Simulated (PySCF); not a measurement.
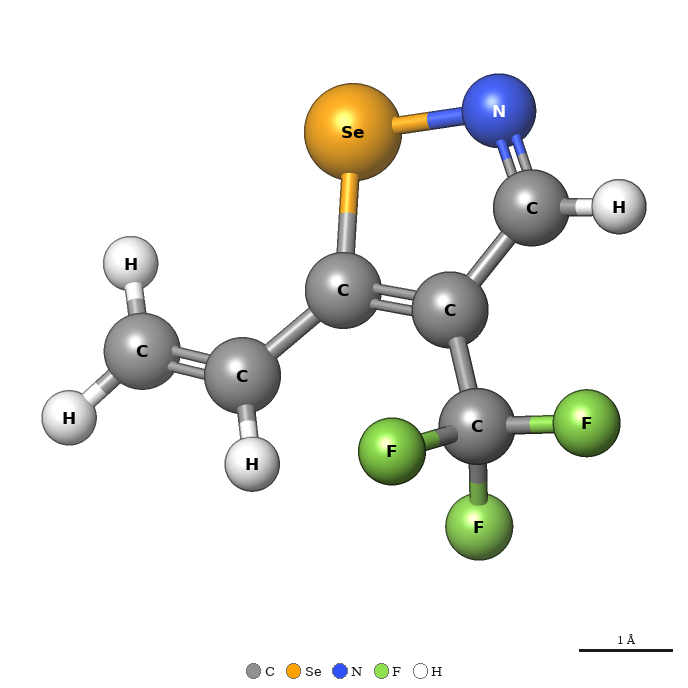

A ball-and-stick model of a molecule. Multiple sticks mark multiple bonds (one Kekulé form).

The computed structure is the end point of a GFN2-xTB optimisation. No frequency run is at hand to confirm it as a minimum.

Count the atoms of each element.

Answer. C₆H₄F₃NSe, 15 atoms: 6 carbon, 4 hydrogen, 3 fluorine, 1 nitrogen and 1 selenium.

How many bonds of each kind are drawn?

Answer. 5 C–C, 4 C–H, 3 C–F, 1 C–Se, 1 N–Se, 1 C–N.

Name some functional groups or characteristic bonds that it holds.

Answer. Among them: alkene, C–F bond.

What is its SMILES?

Answer. C=Cc1[se]ncc1C(F)(F)F

More results for the same structure follow; atom numbers are the same in all pictures, views and colours differ.

### Geometry

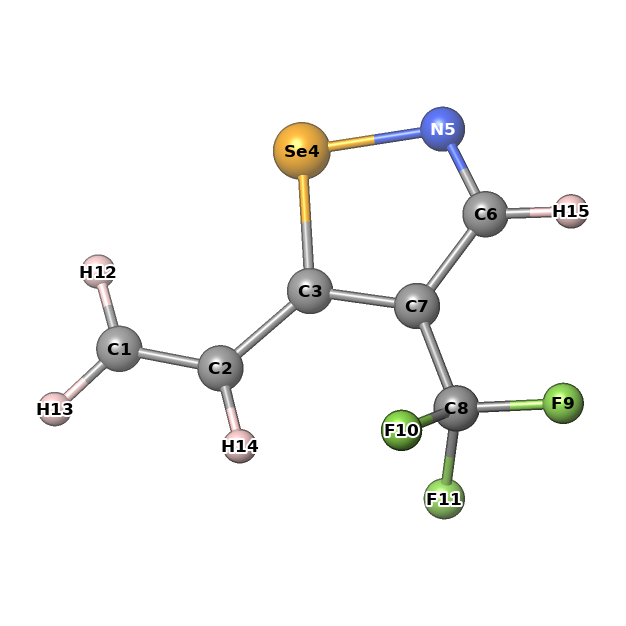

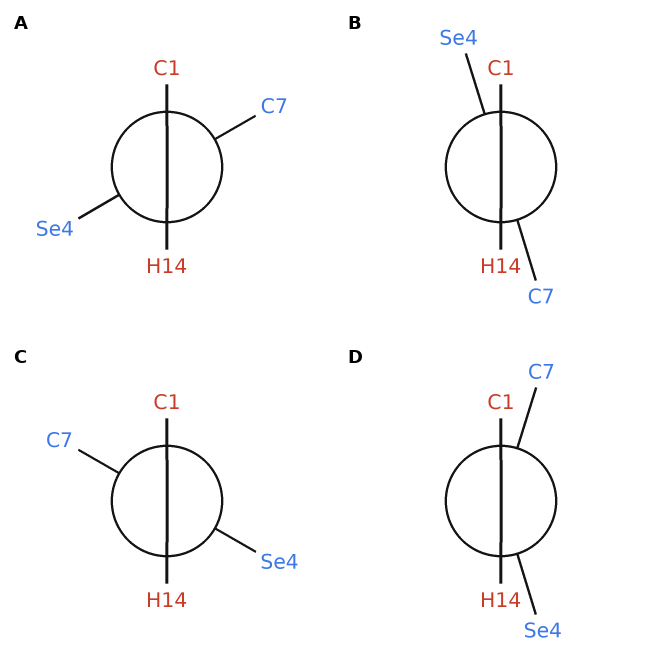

Depth is shown by fading: the farther an atom, the more it takes the colour of the background. Bonds that would overlap in a projection are set slightly apart. No frequency run is at hand to confirm it as a minimum.

Which Newman projection shows the view along C2–C3, with C2 in front?

Answer. B. The torsion angle C1–C2–C3–Se4 is 0°, synperiplanar (eclipsed).

### Charges

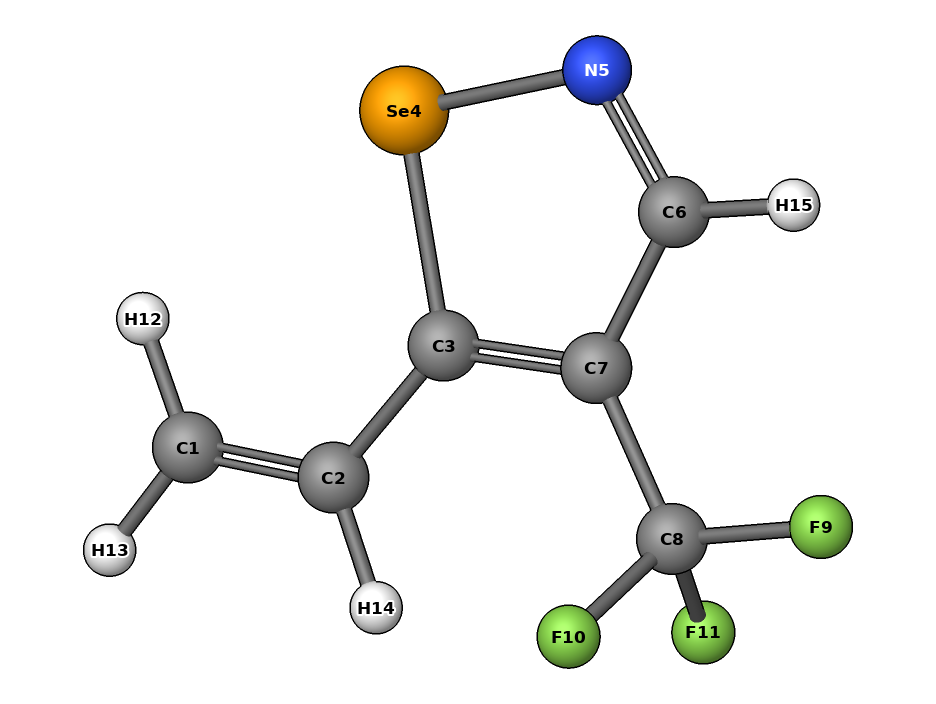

The questions are on IAO charges. No frequency run is at hand to confirm it as a minimum. Method: PBE0/pcSseg-1, gas phase (PySCF 2.14.0).

Give the IAO charges atom by atom.

| atom | value (e) |
| --- | --- |
| C1 | −0.28 |
| C2 | −0.14 |
| C3 | −0.14 |
| Se4 | 0.55 |
| N5 | −0.46 |
| C6 | −0.02 |
| C7 | −0.13 |
| C8 | 0.80 |
| F9 | −0.28 |
| F10 | −0.28 |
| F11 | −0.28 |
| H12 | 0.15 |
| H13 | 0.17 |
| H14 | 0.17 |
| H15 | 0.18 |

### Dipole moment

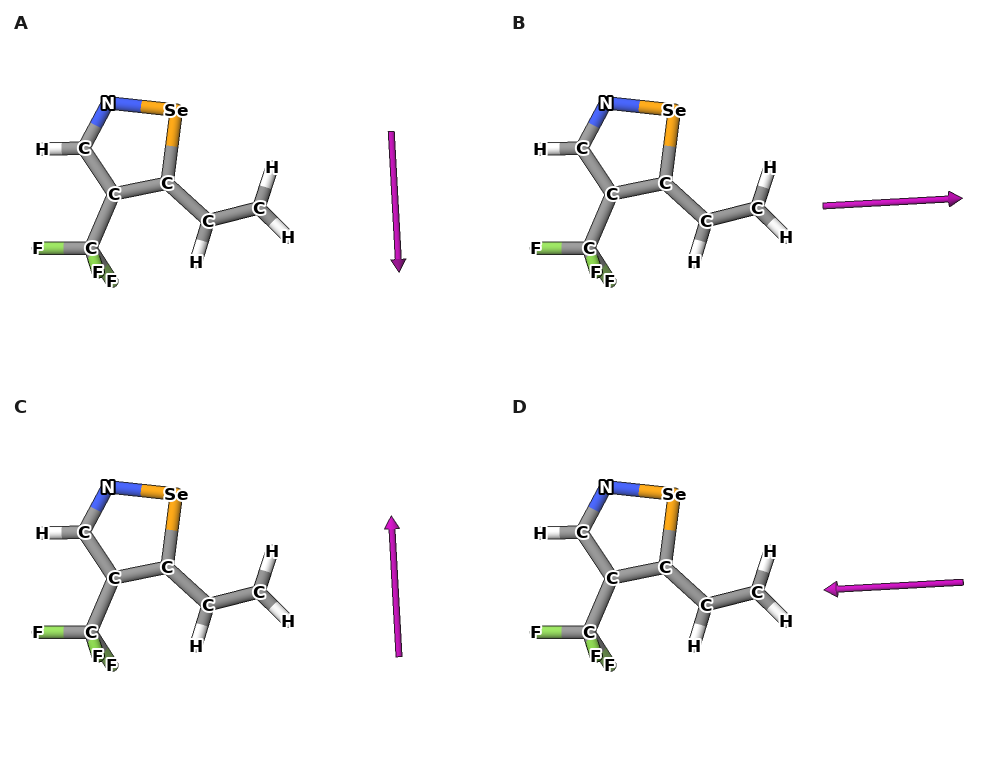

The same molecule four times, each with an arrow. No frequency run is at hand to confirm it as a minimum. Level of theory: PBE0/pcSseg-1, gas phase (PySCF 2.14.0).

Which arrow points along the dipole moment, from the negative to the positive end?

Answer. B. The dipole moment is 2.60 D.

### Quadrupole coupling

No frequency run is at hand to confirm it as a minimum. Electric field gradients from the ground-state density, PBE0/pcSseg-1 (PySCF 2.14.0), non-relativistic apart from any core potentials.

Give the largest field-gradient component, the quadrupole coupling constant and the asymmetry for 14N at N5 (Q = 20.44 mb).

```tsv
atom	V_zz (a.u.)	e²qQ/h (MHz)	η
N5	−0.945	−4.54	0.32
```

The geometry is semi-empirical. Around Se such bond lengths and angles can be off by a tenth of an ångström or more and by several degrees, and values that hang on the shape move with them.

The PBE0/pcSseg-1 NMR shielding run behind this (15 atoms in its input) needed 42 s of wall time on one thread (processor not recorded).
